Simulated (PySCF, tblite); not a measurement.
# C₃H₅F₃GeN₂: geometry, infrared bands and NMR shifts

Aim: predict the infrared bands and NMR shifts of C₃H₅F₃GeN₂ (`N#[C][GeH2][NH]CC(F)(F)F`).

Computed with tblite 0.8.0 and PySCF 2.14.0, with density-fitted response routines of our own, on a single molecule in the gas phase. Atoms are numbered from 0 throughout.

## Step 1: Starting geometry

14 atoms, charge 0, multiplicity 1; geometry from: force field or distance geometry start.

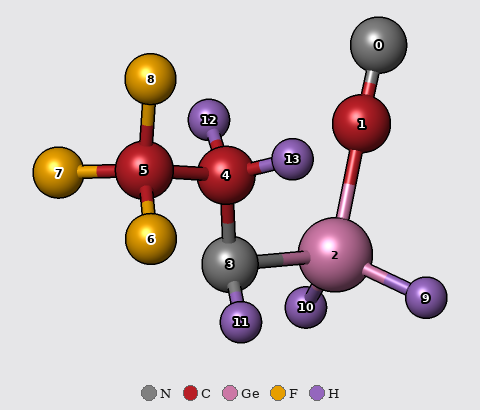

As it starts; nitrogen grey, carbon red, germanium pink, fluorine amber, hydrogen purple, atoms numbered.

## Step 2: Optimising the geometry with GFN2-xTB

The job: settings as JSON, then the geometry in Å.

```
{"job": {"kind": "relax", "xc": "GFN2-xTB", "basis": "xTB"}, "charge": 0, "multiplicity": 1}
N      1.862400     2.786300     0.153700
C      1.894000     1.663300    -0.062400
Ge     1.956900    -0.216400    -0.384200
N      0.193000    -0.879000    -0.520300
C     -0.641200     0.060800     0.190900
C     -2.118700    -0.318300     0.186200
F     -2.349100    -1.530200     0.791700
F     -2.612800    -0.266900    -1.099700
F     -2.756200     0.716600     0.873700
H      2.710800    -0.848100     0.811500
H      2.631200    -0.543700    -1.730600
H      0.143700    -1.843200    -0.070300
H     -0.583800     1.017500    -0.401100
H     -0.330800     0.200800     1.238700
```

Started as:

```bash
$ OMP_NUM_THREADS=1 python probes_run.py task.json out
```

This one command runs all jobs of the session in turn.

Output:

```text
step      E/eV     max force
  0    -840.09933    1.882
  1    -840.30857    1.219
  2    -840.40578    1.754
  3    -840.39649    3.594
  4    -840.44877    0.358
  5    -840.45935    0.377
  6    -840.48486    0.533
  7    -840.49560    0.372
  8    -840.51237    0.285
  9    -840.52404    0.377
 10    -840.53484    0.328
 11    -840.54284    0.242
 12    -840.55082    0.214
 13    -840.55923    0.277
 14    -840.56781    0.278
 15    -840.57508    0.227
 16    -840.58113    0.194
 17    -840.58688    0.256
 18    -840.59318    0.291
 19    -840.59936    0.218
 20    -840.60393    0.144
 21    -840.60722    0.167
 22    -840.61069    0.216
 23    -840.61458    0.241
 24    -840.61794    0.159
 25    -840.62022    0.103
 26    -840.62194    0.112
 27    -840.62403    0.183
 28    -840.62704    0.219
 29    -840.63012    0.160
 30    -840.63203    0.089
 31    -840.63301    0.083
 32    -840.63392    0.088
 33    -840.63536    0.111
 34    -840.63743    0.104
 35    -840.63988    0.121
 36    -840.64216    0.138
 37    -840.64421    0.134
 38    -840.64637    0.130
 39    -840.64849    0.113
 40    -840.65020    0.099
 41    -840.65204    0.108
 42    -840.65421    0.129
 43    -840.65628    0.105
 44    -840.65758    0.073
 45    -840.65829    0.071
 46    -840.65900    0.165
 47    -840.66002    0.089
 48    -840.66146    0.089
 49    -840.66294    0.086
 50    -840.66364    0.091
 51    -840.66479    0.115
 52    -840.66605    0.102
 53    -840.66703    0.084
 54    -840.66751    0.065
 55    -840.66782    0.049
 56    -840.66825    0.068
 57    -840.66908    0.124
 58    -840.67054    0.194
 59    -840.67291    0.228
 60    -840.67643    0.279
 61    -840.68033    0.227
 62    -840.68331    0.235
 63    -840.68762    0.220
 64    -840.69209    0.176
 65    -840.69696    0.337
 66    -840.70266    0.207
 67    -840.70620    0.286
 68    -840.70757    0.176
 69    -840.70955    0.085
 70    -840.71078    0.125
 71    -840.71291    0.158
 72    -840.71488    0.161
 73    -840.71690    0.120
 74    -840.71755    0.110
 75    -840.71824    0.144
 76    -840.71841    0.182
 77    -840.71874    0.044
 78    -840.71898    0.052
 79    -840.71931    0.098
 80    -840.71956    0.071
 81    -840.71976    0.037
 82    -840.71990    0.032
 83    -840.72004    0.031
 84    -840.72022    0.030
 85    -840.72043    0.030
 86    -840.72064    0.036
 87    -840.72083    0.044
 88    -840.72104    0.041
 89    -840.72122    0.065
 90    -840.72155    0.040
 91    -840.72186    0.033
 92    -840.72205    0.039
 93    -840.72217    0.048
 94    -840.72235    0.045
 95    -840.72253    0.039
 96    -840.72266    0.035
 97    -840.72275    0.048
 98    -840.72283    0.040
 99    -840.72294    0.030
100    -840.72304    0.024
101    -840.72311    0.023
102    -840.72316    0.023
103    -840.72320    0.029
104    -840.72324    0.025
105    -840.72330    0.025
106    -840.72337    0.021
107    -840.72342    0.021
108    -840.72350    0.022
109    -840.72358    0.026
110    -840.72366    0.022
111    -840.72372    0.020
112    -840.72377    0.018
113    -840.72381    0.021
114    -840.72386    0.019
115    -840.72391    0.022
116    -840.72398    0.018
117    -840.72404    0.022
118    -840.72409    0.023
119    -840.72414    0.018
120    -840.72418    0.018
121    -840.72422    0.018
122    -840.72427    0.020
123    -840.72433    0.017
124    -840.72441    0.015
125    -840.72448    0.018
126    -840.72454    0.021
127    -840.72458    0.020
128    -840.72463    0.017
129    -840.72470    0.019
130    -840.72481    0.029
131    -840.72494    0.036
132    -840.72504    0.029
133    -840.72510    0.014
134    -840.72512    0.013
135    -840.72514    0.011
136    -840.72515    0.014
137    -840.72517    0.016
138    -840.72521    0.019
139    -840.72528    0.023
140    -840.72548    0.043
141    -840.72112    0.387
142    -840.72580    0.055
143    -840.72611    0.052
144    -840.72471    0.234
145    -840.72777    0.375
146    -840.72783    0.431
147    -840.72611    0.344
148    -840.73618    0.190
149    -840.71654    0.918
150    -840.74683    0.293
151    -840.75600    0.193
152    -840.76567    0.371
153    -840.76135    1.157
154    -840.78134    0.327
155    -840.79001    0.358
156    -840.79971    0.365
157    -840.81526    0.446
158    -840.81367    1.073
159    -840.84241    0.292
160    -840.83978    0.544
161    -840.86442    0.382
162    -840.87087    0.328
163    -840.87979    0.602
164    -840.88848    0.433
165    -840.89544    0.595
166    -840.90663    0.336
167    -840.91284    1.156
168    -840.92634    0.161
169    -840.92982    0.476
170    -840.93713    0.178
171    -840.93944    0.323
172    -840.94247    0.108
173    -840.94463    0.109
174    -840.94679    0.191
175    -840.95000    0.207
176    -840.95268    0.161
177    -840.95565    0.151
178    -840.95663    0.164
179    -840.95798    0.181
180    -840.95868    0.103
181    -840.95952    0.105
182    -840.96048    0.085
183    -840.96108    0.074
184    -840.96186    0.095
185    -840.96271    0.079
186    -840.96335    0.085
187    -840.96391    0.053
188    -840.96405    0.035
189    -840.96424    0.037
190    -840.96440    0.033
191    -840.96455    0.033
192    -840.96464    0.026
193    -840.96470    0.028
194    -840.96475    0.027
195    -840.96481    0.021
196    -840.96485    0.020
197    -840.96489    0.019
198    -840.96493    0.018
199    -840.96495    0.010
200    -840.96497    0.006
```

Step by step: (not every step is listed) (the energy doesn't fall at every step)

```
step  energy from step 0 (eV)  largest force (eV/Å)
   0                   0.0000                1.8821
   1                  -0.2092                1.2194
   2                  -0.3065                1.7541
   3                  -0.2972                3.5939
   4                  -0.3494                0.3581
   5                  -0.3600                0.3767
   6                  -0.3855                0.5334
   7                  -0.3963                0.3724
   8                  -0.4130                0.2852
  26                  -0.5226                0.1123
  44                  -0.5583                0.0726
  62                  -0.5840                0.2346
  80                  -0.6202                0.0710
  98                  -0.6235                0.0401
 116                  -0.6246                0.0184
 134                  -0.6258                0.0133
 152                  -0.6663                0.3715
 170                  -0.8378                0.1784
 188                  -0.8647                0.0349
 195                  -0.8655                0.0207
 196                  -0.8655                0.0196
 197                  -0.8656                0.0189
 198                  -0.8656                0.0181
 199                  -0.8656                0.0103
 200                  -0.8656                0.0062
```

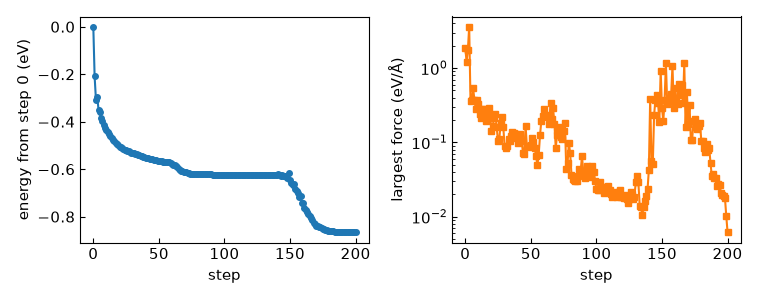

Energy and largest force along the relaxation.

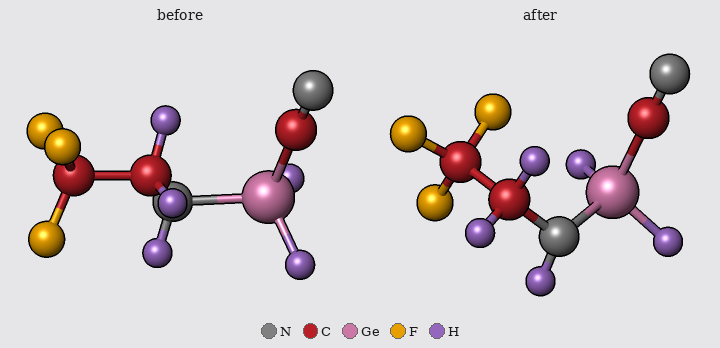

Before and after, at one scale.

Close pairs (by a distance rule), those that changed most:

```
   bond  before (Å)  after (Å)  change (Å)
  C5–F8       1.396      1.333      -0.063
 Ge2–N3       1.889      1.830      -0.059
 N3–H11       1.065      1.012      -0.054
 Ge2–H9       1.548      1.498      -0.050
Ge2–H10       1.541      1.505      -0.036
  C5–F6       1.374      1.343      -0.032
 C4–H12       1.127      1.095      -0.032
  C5–F7       1.379      1.349      -0.030
```

The end geometry stands in the next job.

## Step 3: Infrared spectrum with GFN2-xTB

The job: settings as JSON, then the geometry in Å.

```
{"job": {"kind": "ir", "xc": "GFN2-xTB", "basis": "xTB"}, "charge": 0, "multiplicity": 1}
N      1.784399     2.771468    -0.424237
C      1.715362     1.630222    -0.468450
Ge     1.594914    -0.281264    -0.526281
N      0.474815    -0.673305     0.866321
C     -0.792361    -0.001630     0.979307
C     -1.630915    -0.183544    -0.279008
F     -1.709222    -1.473625    -0.642163
F     -1.064247     0.458639    -1.321271
F     -2.877639     0.273915    -0.162851
H      2.906003    -0.878874    -0.115921
H      1.197901    -0.686964    -1.919643
H      0.389658    -1.661636     1.064917
H     -0.623987     1.074315     1.092201
H     -1.365359    -0.368191     1.834912
```

Output:

```text
mode    cm-1     km/mol
  1      28.5      2.34
  2      50.0      2.42
  3      85.7      3.46
  4     118.7     11.69
  5     207.3      7.84
  6     220.9      1.21
  7     275.2      2.49
  8     334.5      2.15
  9     348.0     13.96
 10     394.2     12.23
 11     469.2     10.78
 12     475.2     10.15
 13     479.5     29.10
 14     515.4    138.00
 15     537.6     58.02
 16     583.4     14.41
 17     615.4      5.57
 18     637.1     87.28
 19     681.8    206.35
 20     805.2     34.14
 21     825.5    145.23
 22     914.3     94.98
 23    1052.8    132.33
 24    1091.0    242.77
 25    1126.3    155.49
 26    1167.6    117.00
 27    1185.1     99.50
 28    1288.6     18.48
 29    1331.0     21.39
 30    1437.9      4.90
 31    1946.6    248.48
 32    2028.9    358.24
 33    2344.6     23.74
 34    2956.6     10.82
 35    2974.1     16.09
 36    3398.6      1.38
```

Which atoms move in the most intense modes:

```
cm⁻¹  km/mol                                  atoms
 515   138.0             N3 24 %, H11 23 %, F6 12 %
 682   206.3                      H9 57 %, H10 31 %
 826   145.2                      H10 53 %, H9 45 %
1053   132.3  C5 38 %, H12 15 %, H13 14 %, H11 13 %
1091   242.8                       C5 67 %, F8 16 %
1126   155.5                       N3 45 %, C4 38 %
1947   248.5                               H10 92 %
2029   358.2                                H9 92 %
```

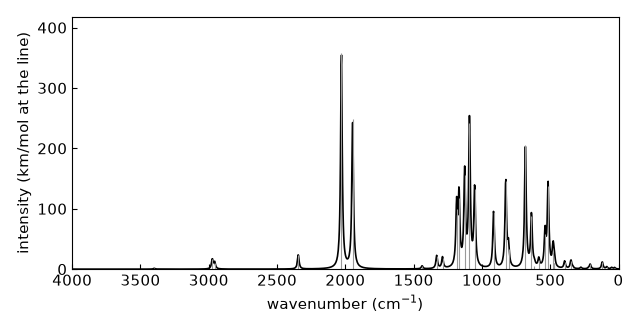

The infrared spectrum from these modes, unscaled. Lines are broadened to a width of 14 cm⁻¹ (Lorentzian).

## Step 4: NMR shieldings: PBE0/pcSseg-1

The job, as its differences from that of step 3:

```diff
@@ -1,2 +1,2 @@
-{"job": {"kind": "ir", "xc": "GFN2-xTB", "basis": "xTB"}, "charge": 0, "multiplicity": 1}
+{"job": {"kind": "nmr", "xc": "PBE0", "basis": "pcSseg-1"}, "charge": 0, "multiplicity": 1}
 N      1.784399     2.771468    -0.424237
```

Method: GIAO PBE0/pcSseg-1 NMR shielding, non-relativistic, gas phase.

Output:

```text
coarse grid: 61456 points
cycle   1  E = -2602.0849777223  dE =  6.644e-01  |g| = 1.279e+00  |ddm| = 3.552e+00
cycle   2  E = -2601.8044473718  dE =  2.805e-01  |g| = 1.785e+00  |ddm| = 1.502e+00
cycle   3  E = -2602.2623985095  dE = -4.580e-01  |g| = 3.680e-01  |ddm| = 1.031e+00
cycle   4  E = -2602.2863681097  dE = -2.397e-02  |g| = 1.407e-01  |ddm| = 2.481e-01
cycle   5  E = -2602.2902107238  dE = -3.843e-03  |g| = 3.592e-02  |ddm| = 8.421e-02
cycle   6  E = -2602.2903993367  dE = -1.886e-04  |g| = 4.560e-03  |ddm| = 2.260e-02
cycle   7  E = -2602.2904020273  dE = -2.691e-06  |g| = 1.802e-03  |ddm| = 4.488e-03
final grid: 130320 points
cycle   8  E = -2602.2903417932  dE =  6.828e-07  |g| = 2.644e-03  |ddm| = 3.651e-03
cycle   9  E = -2602.2903398212  dE =  1.972e-06  |g| = 4.109e-03  |ddm| = 4.924e-03
cycle  10  E = -2602.2903431216  dE = -3.300e-06  |g| = 2.640e-04  |ddm| = 3.047e-03
cycle  11  E = -2602.2903431351  dE = -1.359e-08  |g| = 8.312e-05  |ddm| = 1.820e-04
cycle  12  E = -2602.2903431366  dE = -1.453e-09  |g| = 9.535e-06  |ddm| = 5.187e-05
cycle  13  E = -2602.2903431366  dE = -1.091e-11  |g| = 3.385e-06  |ddm| = 7.089e-06
converged SCF energy = -2602.2903431366

GIAO shielding tensors (ppm)
atom      isotropic    diamagn.    paramagn.     s11        s22        s33       span
  0 N      -96.817     337.580    -434.397   -307.821   -289.560    306.930    614.751
  1 C       66.108     263.950    -197.842    -46.239    -45.720    290.283    336.522
  2 Ge    1452.668    2754.981   -1302.313   1318.378   1447.937   1591.688    273.310
  3 N      254.057     324.664     -70.606    219.441    256.381    286.350     66.909
  4 C      136.066     246.935    -110.868    113.783    137.967    156.449     42.666
  5 C       51.791     244.986    -193.195     45.343     50.933     59.098     13.755
  6 F      265.232     475.216    -209.983    178.872    271.347    345.477    166.605
  7 F      248.992     477.961    -228.969    173.293    252.557    321.127    147.834
  8 F      262.675     470.436    -207.761    176.590    270.905    340.530    163.940
  9 H       26.951      27.107      -0.156     20.124     21.353     39.374     19.250
 10 H       26.337      28.141      -1.805     19.642     22.326     37.042     17.400
 11 H       31.355      33.168      -1.813     22.408     28.024     43.633     21.225
 12 H       28.022      30.933      -2.912     24.006     27.375     32.683      8.677
 13 H       28.220      28.587      -0.367     22.934     27.417     34.310     11.375
```

It took 1.7 min on 1 thread of Intel Xeon at 2.50GHz, shared host; peak memory 1 GiB.

The references, computed at this level on geometries of the same kind, shield at (ppm): 1H TMS 31.72, 13C TMS 186.9, 19F CFCl3 170.9, 15N NH3 267.7, 73Ge GeMe4 1331. Their shielding less the atom's gives the shift. The references are single molecules in the gas phase, so shifts against H2O, NH3, PH3, H3PO4 or CFCl3 are not on the usual liquid scales and can be off by tens of ppm. Atoms listed in one row are averaged.

```
     atoms                             environment  σ (ppm)  δ (ppm)
        C5                              CF3 carbon     51.8    135.1
        C1                          nitrile carbon     66.1    120.8
        C4                     sp3 CH2 bonded to N    136.1     50.9
   H9, H10  hydrogen on a germanium bonded to C, N    26.64     5.07
  H12, H13      hydrogen on an sp3 CH2 bonded to N    28.12     3.60
       H11  hydrogen on a nitrogen bonded to C, Ge    31.36     0.36
        N0                        nitrile nitrogen    -96.8    364.5
        N3             nitrogen bonded to C, Ge, H    254.1     13.7
       Ge2           germanium bonded to C, N, 2 H     1453     -122
F6, F7, F8                 fluorine of a CF3 group    259.0    -88.0
```

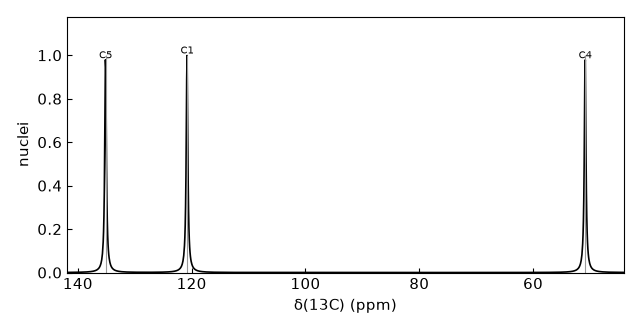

13C lines at the computed shifts, without couplings. Lines are broadened to a width of 0.34 ppm (Lorentzian).

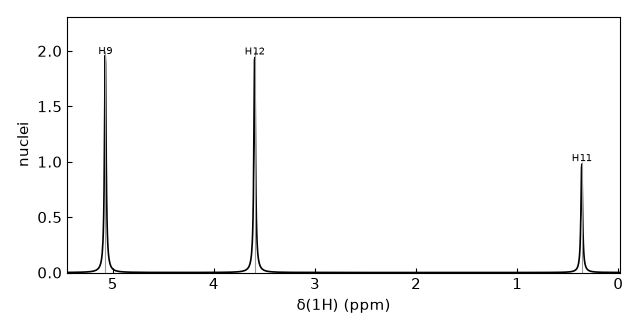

1H lines at the computed shifts, without couplings. Lines are broadened to a width of 0.02 ppm (Lorentzian).

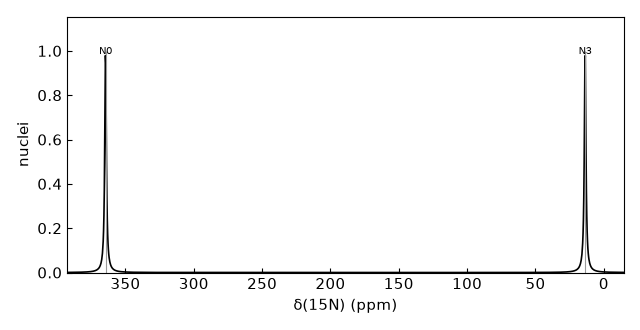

15N lines at the computed shifts, without couplings. Lines are broadened to a width of 1 ppm (Lorentzian).

Charges from the same density, by scheme (e):

```
     atoms  Mulliken    IAO  Hirshfeld  ESP fit
        N0     -0.23  -0.19      -0.20    -0.39
        C1     -0.19  -0.14      -0.03     0.22
       Ge2      0.69   0.77       0.42     0.40
        N3     -0.73  -0.63      -0.24    -0.65
        C4     -0.05  -0.20      -0.05    -0.31
        C5      0.74   0.79       0.25     0.60
F6, F7, F8     -0.27  -0.28      -0.09    -0.19
```

Hirshfeld charges:

N0 -0.20; C1 -0.03; Ge2 0.42; N3 -0.24; C4 -0.05; C5 0.25; F6 -0.10; F7 -0.07; F8 -0.09; H9 -0.05; H10 -0.06; H11 0.11; H12 0.05; H13 0.06

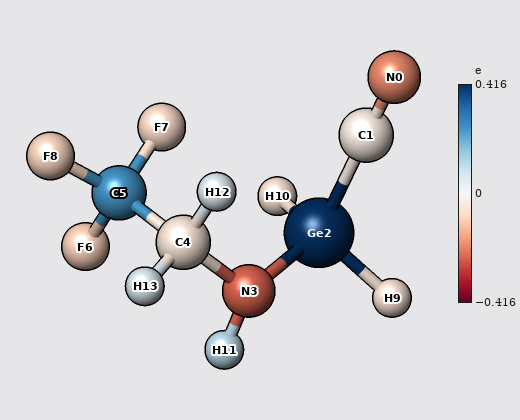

Hirshfeld charges, as colours on the atoms.

Mayer bond orders: N0–C1 2.96, C1–Ge2 0.76, Ge2–N3 0.89, N3–C4 0.99, C4–C5 0.99, C5–F6 0.98, C5–F7 0.95, C5–F8 1.02.

## Step 5: Outcome

| quantity | value |
| --- | --- |
| strongest single infrared mode (GFN2-xTB) | 2029 cm⁻¹, 358 km/mol |
| zero-point energy (GFN2-xTB) | 49.9 kcal/mol |
| 13C shifts against TMS (PBE0/pcSseg-1) | 135.1, 120.8, 50.9 ppm |
| 1H shifts against TMS (PBE0/pcSseg-1, means over atoms taken as alike) | 5.07, 3.60, 0.36 ppm |
| 15N shifts against NH3 (PBE0/pcSseg-1) | 364.5, 13.7 ppm |
| 73Ge shifts against GeMe4 (PBE0/pcSseg-1) | -122 ppm |
| 19F shifts against CFCl3 (PBE0/pcSseg-1, means over atoms taken as alike) | -88.0 ppm |

Over 200 steps the energy fell by 0.866 eV; of the close pairs, C5–F8 changed most, 1.396 to 1.333 Å. All 36 modes are real, so the xTB geometry is a minimum. The strongest single mode, at 2029 cm⁻¹, moves mainly H9. GFN2-xTB is a fitted tight-binding method: band positions and strengths are rough. Its intensities can rank the bands wrongly. At PBE0/pcSseg-1: The widest tensor belongs to N0: span 615 ppm, with a paramagnetic part of -434 ppm. Spin-orbit coupling is left out, which matters for shieldings and couplings at and beside the heavy atoms.
